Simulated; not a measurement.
C₄H₁₄N₂Si: single-point calculation

The run: single-point calculation of C₄H₁₄N₂Si. Method and program: CAM-B3LYP/def2-SVP, RKS.

The geometry was optimised with PBE0/def2-SVP.

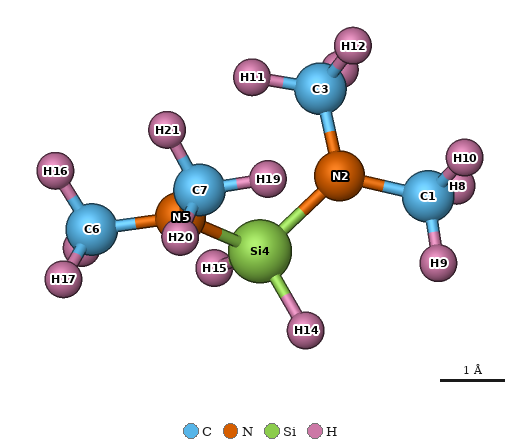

The input geometry (ball-and-stick view, seen at an oblique angle; atoms are numbered from 1 in the order of the input).

**Summary**

| quantity | value |
| --- | --- |
| outcome | converged |
| total energy | −559.433200 hartree |
| basis functions | 172 |
| SCF solution under orbital rotations | stable |
| hardware | 8 threads of Arm Neoverse V2, 24 GiB of memory available, shared host |
| wall time | 1.5 s (CPU time 10 s) |
| peak memory | 0.52 GiB |

**Input file**
```yaml
crystal:
  periodic: [false, false, false]
  atoms:
    - {symbol: C, position_ang: [1.075007, -1.921925, -1.634920]}
    - {symbol: "N", position_ang: [0.407339, -0.748561, -1.135972]}
    - {symbol: C, position_ang: [0.597040, 0.432804, -1.938910]}
    - {symbol: Si, position_ang: [-0.790634, -0.787688, 0.117946]}
    - {symbol: "N", position_ang: [-0.575060, 0.581448, 1.161004]}
    - {symbol: C, position_ang: [-1.666470, 1.332707, 1.723096]}
    - {symbol: C, position_ang: [0.710743, 0.870057, 1.743872]}
    - {symbol: H, position_ang: [0.716183, -2.223084, -2.640076]}
    - {symbol: H, position_ang: [0.916967, -2.774600, -0.957653]}
    - {symbol: H, position_ang: [2.167042, -1.758003, -1.717647]}
    - {symbol: H, position_ang: [0.099055, 1.295159, -1.470017]}
    - {symbol: H, position_ang: [1.670741, 0.684464, -2.036784]}
    - {symbol: H, position_ang: [0.192990, 0.320496, -2.965545]}
    - {symbol: H, position_ang: [-0.597520, -2.138151, 0.743958]}
    - {symbol: H, position_ang: [-2.220290, -0.669153, -0.323605]}
    - {symbol: H, position_ang: [-1.500091, 2.422451, 1.618065]}
    - {symbol: H, position_ang: [-1.812862, 1.130626, 2.803615]}
    - {symbol: H, position_ang: [-2.608841, 1.089081, 1.209964]}
    - {symbol: H, position_ang: [1.497789, 0.295633, 1.231915]}
    - {symbol: H, position_ang: [0.754610, 0.623626, 2.824240]}
    - {symbol: H, position_ang: [0.966280, 1.942605, 1.643433]}
basis:
  gaussian:
    orbitals: def2-SVP
total_charge: 0
hamiltonian:
  xc: {name: CAM-B3LYP}
```

Run as:
```bash
dft run job.yaml --threads 8 --pin off --max-ram 17400MiB --events-out events.jsonl --progress --plain --runs-dir runs
```

**The program's output**
```
Functional definition: CAM-B3LYP
  name "CAM-B3LYP"
  parameter alpha = 0.19
  parameter beta = 0.46
  parameter omega = 0.33/bohr
  parameter ac = 0.81
  exchange = (1 - alpha - beta)*b88_x + beta*b88_x_sr(omega) + alpha*exact_x + beta*exact_x_lr(omega)
  correlation = (1 - ac)*vwn5_c + ac*lyp_c
1984 factors; their error is unknown
547 factors; integrals over basis functions are off by at most 6.9e-6 eV
mean field evaluation 1: about -15214.7898 eV, gradient 5.9e1 eV
mean field evaluation 2: about -15213.5575 eV, gradient 6.5e1 eV
mean field evaluation 4: about -15222.9580 eV, gradient 2.4e0 eV
mean field evaluation 8: about -15222.9695 eV, gradient 5.9e-2 eV
mean field evaluation 16: about -15222.9527 eV, gradient 7.8e-5 eV
mean field -15222.95273074 eV, -559.4331943667 hartree, gradient 7.8e-5 eV, S^2 0.000000; 0 other end points of the search recorded, 0 dependent functions left out
reference -15222.95287622 eV, -559.4331997131 hartree; 33, 33 occupied and 139, 139 virtual orbitals, 1984 factors
Total energy: -15222.95287622 eV, -559.4331997131 hartree
```
